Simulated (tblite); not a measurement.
Run report: C₅H₁₀FNSi₂, geometry relaxation (part 1 of 4)

The run: geometry relaxation of C₅H₁₀FNSi₂, SMILES N#CC1(F)[SiH2]CCC[SiH2]1. Method and program: GFN2-xTB geometry optimisation, gas phase (tblite 0.8.0).

It belongs to a series of runs on one base structure; here: SiH2 inserted into a C-C bond.

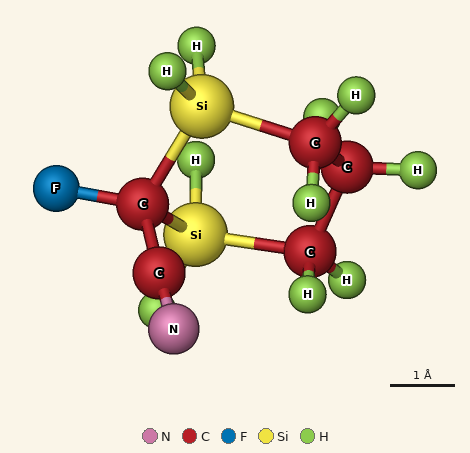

The starting structure (ball-and-stick view, seen at a tilt).

### Input
```
{"job": {"kind": "relax", "xc": "GFN2-xTB", "basis": "xTB"}, "charge": 0, "multiplicity": 1}
N     -1.698300     1.118000     2.367700
C     -1.582800     0.997600     1.204400
C     -1.425600     0.813400    -0.237600
F     -2.468700     1.375700    -0.948300
Si    -1.255700    -1.034000    -0.547800
C      0.207300    -1.536400     0.509100
C      1.456000    -0.830500    -0.010000
C      1.475600     0.653400     0.344600
Si     0.233000     1.520400    -0.758100
H     -2.471700    -1.765200    -0.206500
H     -0.823500    -1.268000    -1.954400
H     -0.003300    -1.093400     1.518600
H      0.324500    -2.630800     0.555200
H      2.367000    -1.320200     0.389600
H      1.401100    -0.864200    -1.115300
H      2.477800     1.075400     0.274500
H      1.054800     0.748700     1.377100
H      0.441800     1.066000    -2.149500
H      0.280900     2.983500    -0.620600
```

The first line tells a small driver script what to run in tblite; the rest is the geometry in Å.

Machine: 1 CPU thread, shared host.

Command:
```bash
OMP_NUM_THREADS=1 python <driver script> task.json out
```

### Log
```
step      E/eV     max force
  0    -730.46319    3.437
  1    -730.45904    9.012
  2    -730.71473    1.129
  3    -730.76056    0.656
  4    -730.81987    0.450
  5    -730.85446    0.607
  6    -730.87143    0.380
  7    -730.88662    0.296
  8    -730.90206    0.342
  9    -730.91856    0.392
 10    -730.93403    0.327
 11    -730.94825    0.295
 12    -730.95986    0.326
 13    -730.96900    0.255
 14    -730.97668    0.196
 15    -730.98399    0.173
 16    -730.99173    0.311
 17    -730.99978    0.331
 18    -731.00721    0.221
 19    -731.01303    0.141
 20    -731.01682    0.147
 21    -731.01958    0.187
 22    -731.02243    0.175
 23    -731.02556    0.144
 24    -731.02834    0.124
 25    -731.03000    0.096
 26    -731.03087    0.061
 27    -731.03147    0.056
 28    -731.03197    0.049
 29    -731.03248    0.052
 30    -731.03297    0.051
 31    -731.03342    0.051
 32    -731.03389    0.047
 33    -731.03440    0.049
 34    -731.03489    0.068
 35    -731.03533    0.066
 36    -731.03583    0.058
 37    -731.03654    0.070
 38    -731.03744    0.068
 39    -731.03825    0.057
 40    -731.03880    0.052
 41    -731.03926    0.056
 42    -731.03987    0.065
 43    -731.04068    0.079
 44    -731.04145    0.059
 45    -731.04201    0.056
 46    -731.04256    0.080
 47    -731.04333    0.089
 48    -731.04433    0.078
 49    -731.04519    0.050
 50    -731.04562    0.039
 51    -731.04586    0.030
 52    -731.04611    0.034
 53    -731.04641    0.039
 54    -731.04668    0.034
 55    -731.04683    0.026
 56    -731.04694    0.045
 57    -731.04705    0.037
 58    -731.04725    0.027
 59    -731.04742    0.039
 60    -731.04753    0.037
 61    -731.04760    0.024
 62    -731.04764    0.014
 63    -731.04768    0.018
 64    -731.04772    0.029
 65    -731.04775    0.029
 66    -731.04778    0.022
 67    -731.04781    0.008
```

### Trajectory as extended XYZ (Å, eV, eV/Å), 43 of the 68 frames kept, from step=0 to step=67
```
19
Properties=species:S:1:pos:R:3:forces:R:3 step=0 energy=-730.46319
N    -1.6983    1.1180    2.3677    0.4040  -0.3550  -3.3950
C    -1.5828    0.9976    1.2044   -0.5930   0.3910   2.1620
C    -1.4256    0.8134   -0.2376   -0.4810   0.3290   1.6380
F    -2.4687    1.3757   -0.9483   -0.3350   0.1770  -0.0550
Si   -1.2557   -1.0340   -0.5478   -0.3930  -1.4490  -0.7920
C     0.2073   -1.5364    0.5091   -0.0940   0.5140   0.9640
C     1.4560   -0.8305   -0.0100    0.5000  -0.2920  -0.4090
C     1.4756    0.6534    0.3446   -0.6890  -0.1440   0.8930
Si    0.2330    1.5204   -0.7581    0.8880   1.2390  -0.8360
H    -2.4717   -1.7652   -0.2065   -0.0980   0.0760  -0.0190
H    -0.8235   -1.2680   -1.9544   -0.3630   0.1140   0.2250
H    -0.0033   -1.0934    1.5186    0.2840  -0.9800  -0.4010
H     0.3245   -2.6308    0.5552    0.0630   0.5980   0.1830
H     2.3670   -1.3202    0.3896   -0.4020   0.1500  -0.4080
H     1.4011   -0.8642   -1.1153    0.7660  -0.5130   0.4280
H     2.4778    1.0754    0.2745   -0.1820  -0.1090   0.1990
H     1.0548    0.7487    1.3771    0.8960   0.1360  -0.4180
H     0.4418    1.0660   -2.1495   -0.0630   0.2640   0.0700
H     0.2809    2.9835   -0.6206   -0.1090  -0.1450  -0.0290
19
Properties=species:S:1:pos:R:3:forces:R:3 step=2 energy=-730.71473
N    -1.6933    1.1149    2.3397    0.1300  -0.0760  -0.7540
C    -1.5937    1.0018    1.1957   -0.4590   0.2830   0.9920
C    -1.4366    0.8212   -0.1933    0.2440  -0.1910  -0.7160
F    -2.4776    1.3805   -0.9484   -0.0670   0.0290   0.1900
Si   -1.2657   -1.0710   -0.5679    0.0350  -0.0990   0.1170
C     0.2054   -1.5235    0.5315    0.0930  -0.0840  -0.6370
C     1.4671   -0.8372   -0.0189   -0.4020   0.2120   0.3630
C     1.4589    0.6496    0.3651    0.2320  -0.0130  -0.6360
Si    0.2552    1.5522   -0.7793    0.0190  -0.0080   0.0570
H    -2.4758   -1.7640   -0.2069   -0.3930  -0.1600   0.0360
H    -0.8337   -1.2651   -1.9491   -0.2200   0.0210  -0.1850
H     0.0044   -1.1201    1.5103    0.0780  -0.3550   0.5710
H     0.3264   -2.6138    0.5608    0.0860   0.3620   0.2140
H     2.3571   -1.3168    0.3785    0.1210  -0.1060  -0.1190
H     1.4231   -0.8790   -1.1046    0.5800  -0.4210  -0.0760
H     2.4715    1.0719    0.2806   -0.3540  -0.1750   0.2230
H     1.0793    0.7526    1.3683    0.3410   0.1250   0.5240
H     0.4402    1.0735   -2.1482   -0.0160   0.1920  -0.1580
H     0.2780    2.9815   -0.6214   -0.0460   0.4640  -0.0060
19
Properties=species:S:1:pos:R:3:forces:R:3 step=3 energy=-730.76056
N    -1.6925    1.1149    2.3397    0.0790  -0.0380  -0.5170
C    -1.5990    1.0045    1.1975   -0.3070   0.1680   0.4110
C    -1.4334    0.8187   -0.2016    0.1120  -0.1010  -0.2710
F    -2.4787    1.3809   -0.9457   -0.0620   0.0210   0.1360
Si   -1.2654   -1.0727   -0.5666   -0.1040  -0.1360   0.0250
C     0.2066   -1.5245    0.5232   -0.0610   0.1350  -0.0490
C     1.4617   -0.8343   -0.0141   -0.0370   0.0290   0.0230
C     1.4619    0.6494    0.3567   -0.1250   0.0160  -0.0430
Si    0.2557    1.5525   -0.7788    0.0160   0.1420  -0.0210
H    -2.4812   -1.7662   -0.2064   -0.2990  -0.1130   0.0170
H    -0.8369   -1.2648   -1.9516   -0.2290   0.0170  -0.1490
H     0.0056   -1.1253    1.5179    0.1150  -0.4450   0.2050
H     0.3276   -2.6087    0.5638    0.1170   0.1870   0.1540
H     2.3586   -1.3182    0.3768   -0.0030  -0.0350  -0.1020
H     1.4313   -0.8849   -1.1054    0.5310  -0.3810   0.0540
H     2.4666    1.0694    0.2837   -0.1120  -0.0980   0.1440
H     1.0842    0.7544    1.3753    0.4280   0.0980   0.1330
H     0.4400    1.0762   -2.1503   -0.0140   0.2010  -0.1360
H     0.2774    2.9878   -0.6215   -0.0460   0.3350  -0.0130
19
Properties=species:S:1:pos:R:3:forces:R:3 step=5 energy=-730.85446
N    -1.6880    1.1151    2.3278   -0.0880   0.0820   0.2300
C    -1.6253    1.0162    1.1890    0.1730  -0.1360  -0.5660
C    -1.4265    0.8117   -0.2157   -0.1520   0.0600   0.1090
F    -2.4867    1.3839   -0.9332   -0.0140  -0.0290  -0.0630
Si   -1.2773   -1.0932   -0.5683   -0.2250   0.1100   0.0450
C     0.2034   -1.5145    0.5169   -0.0920   0.0040   0.3500
C     1.4571   -0.8311   -0.0097    0.2370  -0.1120  -0.1870
C     1.4532    0.6496    0.3496   -0.0910   0.0800   0.3120
Si    0.2618    1.5726   -0.7850   -0.1610   0.1260   0.0460
H    -2.5103   -1.7766   -0.2049   -0.0860  -0.0290  -0.0240
H    -0.8612   -1.2626   -1.9640   -0.2200  -0.0200  -0.0620
H     0.0173   -1.1703    1.5404    0.0530  -0.1360  -0.0540
H     0.3387   -2.5862    0.5792    0.1320  -0.2460  -0.0610
H     2.3577   -1.3214    0.3662   -0.0200   0.0180   0.1950
H     1.4855   -0.9238   -1.1001    0.1700  -0.1340   0.0330
H     2.4528    1.0590    0.2985    0.2580   0.0540  -0.1000
H     1.1273    0.7645    1.3914    0.1520  -0.0010  -0.1210
H     0.4384    1.0974   -2.1625    0.0040   0.2200  -0.0540
H     0.2724    3.0189   -0.6230   -0.0300   0.0880  -0.0270
19
Properties=species:S:1:pos:R:3:forces:R:3 step=6 energy=-730.87143
N    -1.6880    1.1162    2.3231   -0.0940   0.0730   0.0710
C    -1.6298    1.0175    1.1825    0.2080  -0.1320  -0.2890
C    -1.4277    0.8109   -0.2185   -0.1410   0.0620   0.0550
F    -2.4892    1.3842   -0.9312   -0.0420  -0.0180  -0.1260
Si   -1.2847   -1.0968   -0.5678   -0.1270   0.1170   0.0620
C     0.2013   -1.5127    0.5205   -0.0110  -0.1130   0.1590
C     1.4595   -0.8320   -0.0112    0.1160  -0.0660  -0.0370
C     1.4504    0.6511    0.3520    0.0710   0.0570   0.1170
Si    0.2605    1.5805   -0.7858   -0.1310   0.0570   0.0770
H    -2.5202   -1.7801   -0.2050   -0.0500  -0.0100  -0.0280
H    -0.8724   -1.2624   -1.9686   -0.2240  -0.0210   0.0050
H     0.0214   -1.1849    1.5466    0.0270  -0.0130   0.0010
H     0.3443   -2.5845    0.5823    0.0990  -0.2470  -0.1100
H     2.3574   -1.3221    0.3674    0.0120   0.0150   0.2690
H     1.5038   -0.9372   -1.0985    0.0620  -0.0610  -0.0090
H     2.4535    1.0571    0.3007    0.2180   0.0600  -0.1460
H     1.1417    0.7673    1.3947    0.0370  -0.0230  -0.0410
H     0.4380    1.1078   -2.1669    0.0010   0.2270  -0.0020
H     0.2704    3.0294   -0.6239   -0.0310   0.0340  -0.0260
19
Properties=species:S:1:pos:R:3:forces:R:3 step=8 energy=-730.90206
N    -1.6932    1.1217    2.3106   -0.0450   0.0230  -0.2190
C    -1.6259    1.0133    1.1688    0.0490   0.0080   0.3120
C    -1.4362    0.8124   -0.2255    0.0050   0.0050  -0.1390
F    -2.4969    1.3838   -0.9364   -0.0840   0.0070  -0.1400
Si   -1.3013   -1.0958   -0.5619    0.1220  -0.0510   0.0620
C     0.1992   -1.5191    0.5292    0.1230  -0.1850  -0.2260
C     1.4669   -0.8358   -0.0113   -0.0920   0.0180   0.2130
C     1.4539    0.6562    0.3563    0.2260  -0.0420  -0.2530
Si    0.2516    1.5943   -0.7809    0.0740  -0.0520   0.0690
H    -2.5394   -1.7861   -0.2068    0.0110   0.0390  -0.0170
H    -0.9054   -1.2633   -1.9745   -0.2170  -0.0050   0.1320
H     0.0295   -1.2078    1.5591    0.0110   0.0660   0.0300
H     0.3587   -2.5957    0.5797   -0.0050  -0.0580  -0.1450
H     2.3583   -1.3224    0.3876    0.0060   0.0340   0.2760
H     1.5362   -0.9619   -1.0964   -0.0670   0.0420   0.0590
H     2.4660    1.0572    0.2944    0.0020   0.0170  -0.1660
H     1.1660    0.7703    1.4003   -0.0530  -0.0320   0.0510
H     0.4373    1.1396   -2.1730   -0.0170   0.2200   0.1020
H     0.2649    3.0484   -0.6269   -0.0470  -0.0540  -0.0010
19
Properties=species:S:1:pos:R:3:forces:R:3 step=10 energy=-730.93403
N    -1.7043    1.1313    2.2958    0.0260  -0.0150  -0.1060
C    -1.6142    1.0065    1.1581   -0.2030   0.1510   0.2070
C    -1.4465    0.8152   -0.2397    0.1310  -0.0540  -0.0900
F    -2.5096    1.3826   -0.9532    0.0190  -0.0350  -0.0010
Si   -1.3122   -1.0954   -0.5497    0.1870  -0.1780   0.0380
C     0.2037   -1.5375    0.5306    0.0940   0.0120  -0.2070
C     1.4746   -0.8417   -0.0010   -0.0490   0.0180   0.1680
C     1.4697    0.6594    0.3513    0.0260  -0.1030  -0.1770
Si    0.2450    1.6050   -0.7694    0.1990  -0.0670   0.0040
H    -2.5572   -1.7887   -0.2102    0.0700   0.0790   0.0300
H    -0.9580   -1.2652   -1.9710   -0.1360  -0.0070   0.1070
H     0.0392   -1.2273    1.5681    0.0170  -0.0490  -0.1290
H     0.3744   -2.6177    0.5634   -0.0760   0.1250  -0.1170
H     2.3583   -1.3189    0.4333   -0.0500   0.0560   0.1470
H     1.5634   -0.9834   -1.0871   -0.0710   0.0650   0.2040
H     2.4850    1.0602    0.2720   -0.1510  -0.0500  -0.1300
H     1.1880    0.7703    1.4029    0.0300   0.0040  -0.0930
H     0.4354    1.1916   -2.1717   -0.0120   0.1420   0.0810
H     0.2555    3.0629   -0.6300   -0.0510  -0.0950   0.0610
19
Properties=species:S:1:pos:R:3:forces:R:3 step=11 energy=-730.94825
N    -1.7093    1.1357    2.2898    0.0340  -0.0100   0.0500
C    -1.6126    1.0064    1.1544   -0.2440   0.1570  -0.0510
C    -1.4484    0.8156   -0.2470    0.1340  -0.0650   0.0200
F    -2.5149    1.3810   -0.9616    0.1120  -0.0790   0.0650
Si   -1.3122   -1.0995   -0.5432    0.1100  -0.1090   0.0290
C     0.2082   -1.5457    0.5271    0.0240   0.1070  -0.0730
C     1.4777   -0.8444    0.0076    0.0320   0.0000   0.0610
C     1.4776    0.6582    0.3455   -0.1030  -0.0780  -0.0290
Si    0.2470    1.6080   -0.7639    0.1300  -0.0480  -0.0100
H    -2.5625   -1.7874   -0.2111    0.0810   0.0740   0.0650
H    -0.9856   -1.2663   -1.9660   -0.0730  -0.0240   0.0210
H     0.0438   -1.2364    1.5675    0.0080  -0.1050  -0.1720
H     0.3795   -2.6257    0.5521   -0.0710   0.1300  -0.0980
H     2.3567   -1.3155    0.4590   -0.0490   0.0450   0.0870
H     1.5724   -0.9905   -1.0772   -0.0250   0.0400   0.1960
H     2.4907    1.0608    0.2574   -0.1400  -0.0700  -0.1100
H     1.1978    0.7700    1.4004    0.0720   0.0330  -0.1480
H     0.4343    1.2191   -2.1686    0.0070   0.0830   0.0020
H     0.2498    3.0658   -0.6297   -0.0400  -0.0810   0.0970
19
Properties=species:S:1:pos:R:3:forces:R:3 step=13 energy=-730.96900
N    -1.7147    1.1417    2.2818   -0.0040   0.0190   0.1440
C    -1.6243    1.0150    1.1465   -0.1160   0.0690  -0.2160
C    -1.4443    0.8126   -0.2546    0.0430  -0.0340   0.1570
F    -2.5152    1.3738   -0.9701    0.1960  -0.1200   0.0350
Si   -1.3082   -1.1101   -0.5330   -0.0690   0.1160  -0.0320
C     0.2156   -1.5522    0.5181   -0.0620   0.0890   0.0960
C     1.4836   -0.8480    0.0233    0.0930  -0.0230  -0.0660
C     1.4835    0.6529    0.3355   -0.1350   0.0210   0.1180
Si    0.2554    1.6109   -0.7570   -0.1000  -0.0100  -0.0320
H    -2.5667   -1.7819   -0.2078    0.0650   0.0340   0.1260
H    -1.0296   -1.2696   -1.9594    0.0200  -0.0510  -0.1080
H     0.0508   -1.2569    1.5597   -0.0420  -0.0840  -0.0570
H     0.3835   -2.6295    0.5306   -0.0250   0.0170  -0.0870
H     2.3526   -1.3088    0.5006    0.0060   0.0050   0.0430
H     1.5871   -1.0005   -1.0540    0.0760  -0.0240   0.0130
H     2.4910    1.0570    0.2305   -0.0230  -0.0580  -0.0950
H     1.2173    0.7725    1.3909    0.0470   0.0790  -0.0610
H     0.4334    1.2636   -2.1659    0.0410  -0.0060  -0.1260
H     0.2394    3.0668   -0.6232   -0.0110  -0.0390   0.1470
19
Properties=species:S:1:pos:R:3:forces:R:3 step=14 energy=-730.97668
N    -1.7163    1.1441    2.2789   -0.0310   0.0310   0.0720
C    -1.6340    1.0216    1.1418   -0.0150   0.0170  -0.0640
C    -1.4408    0.8100   -0.2548   -0.0060  -0.0040   0.1400
F    -2.5105    1.3678   -0.9720    0.1550  -0.1000  -0.0470
Si   -1.3080   -1.1126   -0.5299   -0.0890   0.1590  -0.0730
C     0.2173   -1.5524    0.5151   -0.0580   0.0180   0.0670
C     1.4872   -0.8494    0.0290    0.0510  -0.0180  -0.0500
C     1.4827    0.6511    0.3327   -0.0600   0.0490   0.0720
Si    0.2570    1.6122   -0.7554   -0.1470  -0.0070  -0.0540
H    -2.5675   -1.7791   -0.2030    0.0480   0.0180   0.1440
H    -1.0472   -1.2722   -1.9598    0.0400  -0.0490  -0.1050
H     0.0527   -1.2685    1.5563   -0.0670  -0.0350   0.0440
H     0.3844   -2.6288    0.5203   -0.0130  -0.0340  -0.0880
H     2.3512   -1.3062    0.5177    0.0260  -0.0060   0.0360
H     1.5966   -1.0062   -1.0443    0.1040  -0.0400  -0.0730
H     2.4889    1.0533    0.2180    0.0210  -0.0350  -0.0910
H     1.2274    0.7760    1.3868    0.0040   0.0900   0.0350
H     0.4341    1.2816   -2.1683    0.0410  -0.0260  -0.1230
H     0.2348    3.0671   -0.6166   -0.0040  -0.0270   0.1580
19
Properties=species:S:1:pos:R:3:forces:R:3 step=16 energy=-730.99173
N    -1.7221    1.1512    2.2746   -0.0810   0.0580  -0.0340
C    -1.6524    1.0350    1.1351    0.1330  -0.0560   0.2750
C    -1.4345    0.8051   -0.2495   -0.0570   0.0490  -0.0100
F    -2.4938    1.3509   -0.9813   -0.0270   0.0000  -0.2070
Si   -1.3118   -1.1090   -0.5284    0.0040   0.0400  -0.0940
C     0.2179   -1.5537    0.5107   -0.0170  -0.0940  -0.0690
C     1.4957   -0.8530    0.0390   -0.0780   0.0110   0.0340
C     1.4800    0.6503    0.3286    0.0930   0.0420  -0.0900
Si    0.2522    1.6139   -0.7559   -0.0410  -0.0160  -0.0750
H    -2.5669   -1.7725   -0.1841    0.0220   0.0070   0.1510
H    -1.0809   -1.2800   -1.9661    0.0520  -0.0170  -0.0270
H     0.0522   -1.2934    1.5543   -0.0830   0.0230   0.1300
H     0.3855   -2.6302    0.4941   -0.0250  -0.0510  -0.0690
H     2.3499   -1.3011    0.5545    0.0050   0.0040  -0.0150
H     1.6228   -1.0207   -1.0295    0.1140  -0.0410  -0.0900
H     2.4863    1.0444    0.1872    0.0290   0.0170  -0.0540
H     1.2475    0.7887    1.3825   -0.0460   0.0870   0.1200
H     0.4375    1.3170   -2.1797    0.0080  -0.0410  -0.0280
H     0.2251    3.0664   -0.5935   -0.0040  -0.0220   0.1530
19
Properties=species:S:1:pos:R:3:forces:R:3 step=18 energy=-731.00721
N    -1.7350    1.1637    2.2775   -0.0870   0.0690   0.0170
C    -1.6610    1.0442    1.1391    0.1130  -0.0660   0.1610
C    -1.4320    0.8038   -0.2416   -0.0570   0.0540  -0.1280
F    -2.4754    1.3320   -1.0061   -0.1400   0.0820  -0.1500
Si   -1.3145   -1.1005   -0.5332    0.0780  -0.1450  -0.0020
C     0.2160   -1.5596    0.5045    0.0110  -0.0590  -0.0850
C     1.5013   -0.8568    0.0492   -0.0970   0.0310   0.0410
C     1.4808    0.6524    0.3221    0.0840  -0.0070  -0.1010
Si    0.2441    1.6123   -0.7614    0.1300   0.0030  -0.0090
H    -2.5603   -1.7634   -0.1516    0.0180   0.0150   0.1150
H    -1.1082   -1.2901   -1.9748    0.0460   0.0220   0.0320
H     0.0441   -1.3155    1.5555   -0.0450  -0.0290  -0.0160
H     0.3828   -2.6367    0.4597   -0.0360  -0.0050  -0.0040
H     2.3479   -1.2948    0.5914   -0.0600   0.0200  -0.0850
H     1.6536   -1.0347   -1.0189    0.0750  -0.0240   0.0560
H     2.4866    1.0370    0.1493    0.0030   0.0500   0.0230
H     1.2623    0.8084    1.3812    0.0060   0.0530  -0.0370
H     0.4420    1.3475   -2.1935   -0.0360  -0.0430   0.0590
H     0.2151    3.0601   -0.5558   -0.0070  -0.0210   0.1120
19
Properties=species:S:1:pos:R:3:forces:R:3 step=19 energy=-731.01303
N    -1.7422    1.1701    2.2810   -0.0640   0.0550   0.0140
C    -1.6598    1.0450    1.1439    0.0480  -0.0420  -0.0140
C    -1.4329    0.8052   -0.2404   -0.0320   0.0210  -0.1110
F    -2.4717    1.3271   -1.0194   -0.1110   0.0800  -0.0360
Si   -1.3136   -1.0998   -0.5359    0.0480  -0.1250   0.0410
C     0.2151   -1.5631    0.5012    0.0080  -0.0080  -0.0390
C     1.5011   -0.8575    0.0528   -0.0420   0.0230   0.0040
C     1.4828    0.6533    0.3183    0.0270  -0.0160  -0.0460
Si    0.2437    1.6112   -0.7641    0.1160   0.0130   0.0350
H    -2.5562   -1.7594   -0.1364    0.0200   0.0140   0.0920
H    -1.1143   -1.2932   -1.9773    0.0420   0.0260   0.0310
H     0.0391   -1.3224    1.5551   -0.0230  -0.0630  -0.0930
H     0.3803   -2.6399    0.4472   -0.0240  -0.0010   0.0240
H     2.3458   -1.2921    0.6013   -0.0640   0.0130  -0.0790
H     1.6650   -1.0390   -1.0147    0.0430  -0.0170   0.0990
H     2.4873    1.0360    0.1364    0.0120   0.0480   0.0470
H     1.2659    0.8169    1.3795    0.0390   0.0350  -0.1180
H     0.4430    1.3548   -2.1971   -0.0420  -0.0410   0.0600
H     0.2118    3.0560   -0.5387   -0.0010  -0.0150   0.0890
```

The GFN2-xTB geometry optimisation behind this (19 atoms in its input) took 2.2 s (wall time) on one thread of Intel Xeon at 2.5 GHz, with a peak memory of 0.18 GiB. The machine was shared with other jobs, which can slow a run.
